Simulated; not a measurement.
# AsH6NSi: energies of removing a hydrogen from a Python script

The task is energies of removing a hydrogen, for AsH6NSi. SMILES: N[AsH][SiH3].

All numbers are computed with an electronic-structure code through its Python package. Level of theory: CAM-B3LYP/def2-SVPD.

### Step 1. Starting point

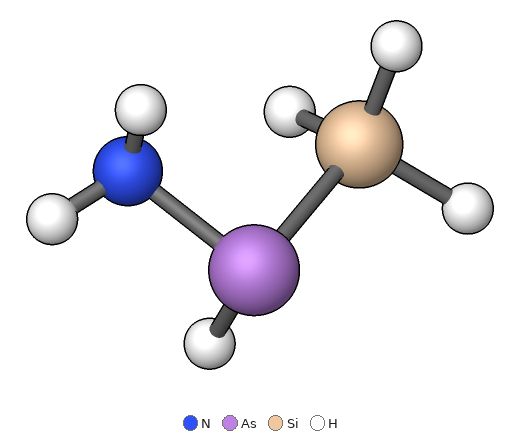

The structure that the script starts from, seen from a chosen angle (nitrogen blue, arsenic purple, silicon light orange, hydrogen white).

Input file ash6nsi.xyz:

```xyz
9

N    -1.07630    0.89570   -0.79050
As    0.75290    0.65990   -0.78040
Si    0.53480   -1.08720    0.71780
H    -1.45350    0.23490   -1.45060
H    -1.28340    1.86330   -1.26730
H     0.96370    1.72320    0.36410
H     1.92200   -1.41070    1.27820
H     0.05230   -2.24930    0.04060
H    -0.32400   -0.67610    1.87100
```

### Step 2. The script

Contents of run_bde.py:

```python
'''X-H bond energies of AsH6NSi without relaxation.'''

import dft as az


def single_point(molecule, charge=0, unpaired=0):
    calc = (
        molecule.calculation()
        .basis(gaussian='def2-SVPD')
        .functional('cam_b3lyp')
    )
    if charge:
        calc = calc.charge(charge)
    if unpaired:
        calc = calc.spin('collinear', total=unpaired)
    return calc.run(threads=1, pin='off').report['free_energy_ev']

def without(molecule, index):
    rest = az.Crystal.molecule()
    for i, site in enumerate(molecule.cartesian_sites):
        if i != index:
            rest = rest.atom(site.symbol, site.position_ang)
    return rest


def main() -> None:
    ash6nsi = az.Crystal.molecule_from_extxyz('ash6nsi.xyz')

    whole = single_point(ash6nsi, 0)
    hydrogen = single_point(az.Crystal.molecule().atom('H', (0, 0, 0)), 0, 1)
    print(f'E(molecule) = {whole:.5f} eV, E(H) = {hydrogen:.5f} eV')
    for index in [4, 5, 8]:
        radical = single_point(without(ash6nsi, index), 0, 1)
        print(f'H{index}: homolysis {(radical + hydrogen - whole):.3f} eV')


if __name__ == '__main__':
    main()
```

### Step 3. What the engine is handed

The engine receives this input (first run):

```yaml
crystal:
  periodic: [false, false, false]
  atoms:
    - { symbol: "N", position_ang: [-1.0763, 0.8957, -0.7905] }
    - { symbol: As, position_ang: [0.7529, 0.6599, -0.7804] }
    - { symbol: Si, position_ang: [0.5348, -1.0872, 0.7178] }
    - { symbol: H, position_ang: [-1.4535, 0.2349, -1.4506] }
    - { symbol: H, position_ang: [-1.2834, 1.8633, -1.2673] }
    - { symbol: H, position_ang: [0.9637, 1.7232, 0.3641] }
    - { symbol: H, position_ang: [1.922, -1.4107, 1.2782] }
    - { symbol: H, position_ang: [0.0523, -2.2493, 0.0406] }
    - { symbol: H, position_ang: [-0.324, -0.6761, 1.871] }
basis:
  gaussian:
    orbitals: def2-SVPD
hamiltonian:
  xc: cam_b3lyp
```

### Step 4. The run

Started as:

```bash
$ python run_bde.py
```

Output:

```text
E(molecule) = -70297.88217 eV, E(H) = -13.54842 eV
H4: homolysis 4.338 eV
H5: homolysis 3.121 eV
H8: homolysis 4.006 eV
```

It took 39 s on 1 thread of Arm Neoverse V2, shared host; peak memory 0.53 GiB.

### Step 5. What changed from run to run

The engine's inputs for some of the other runs:

Run 3, against run 1:

```diff
@@ -8 +7,0 @@
-    - { symbol: H, position_ang: [-1.2834, 1.8633, -1.2673] }
@@ -17,0 +17,3 @@
+magnetization:
+  spin_polarized: true
+  initial_magnetization: 1.0
```

Run 4, against run 1:

```diff
@@ -9 +8,0 @@
-    - { symbol: H, position_ang: [0.9637, 1.7232, 0.3641] }
@@ -17,0 +17,3 @@
+magnetization:
+  spin_polarized: true
+  initial_magnetization: 1.0
```

Run 5, against run 1:

```diff
@@ -12 +11,0 @@
-    - { symbol: H, position_ang: [-0.324, -0.6761, 1.871] }
@@ -17,0 +17,3 @@
+magnetization:
+  spin_polarized: true
+  initial_magnetization: 1.0
```

### Step 6. What the script built

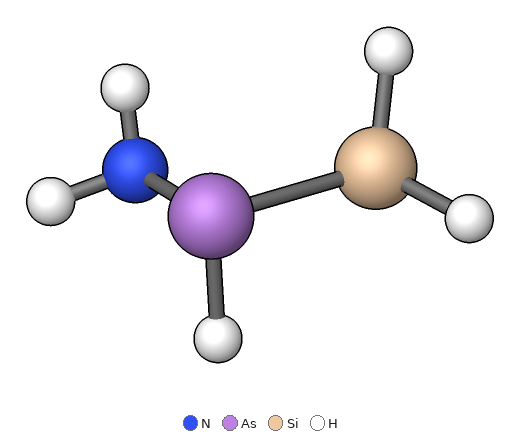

The system of run 5 as the script built it (8 atoms; nitrogen blue, arsenic purple, silicon light orange, hydrogen white).

### Step 7. The engine's runs

One row for each of the 5 runs:

| run | system | unpaired or total moment | energy (eV) | <S²> | SCF cycles | CPU time (s) |
| --- | --- | --- | --- | --- | --- | --- |
| 1 | AsH6NSi | not set | -70297.8822 | 0.00 | 16 | 5.4 |
| 2 | H | 1 | -13.5484 | 0.75 | 8 | 0.07 |
| 3 | AsH5NSi | 1 | -70279.9961 | 0.76 | 23 | 11 |
| 4 | AsH5NSi | 1 | -70281.2127 | 0.75 | 21 | 11 |
| 5 | AsH5NSi | 1 | -70280.3276 | 0.75 | 20 | 11 |

Totals carry meaning only in balanced differences at one level of theory.

### Step 8. Outcome

```
                                              quantity                          value
weakest bond to hydrogen among those tried (homolysis)  H5 (counted from 0), 3.121 eV
                                         runs compared                              5
```

Atoms are numbered as in the script, from 0. The fragments aren't relaxed and zero-point energy is left out, so these aren't bond dissociation enthalpies. All 5 runs converged (8 to 23 cycles). The geometry is a force-field or estimated start, not a minimum of this method, and the basis set is short of its limit. All parts are taken at fixed geometry, without zero-point energy.
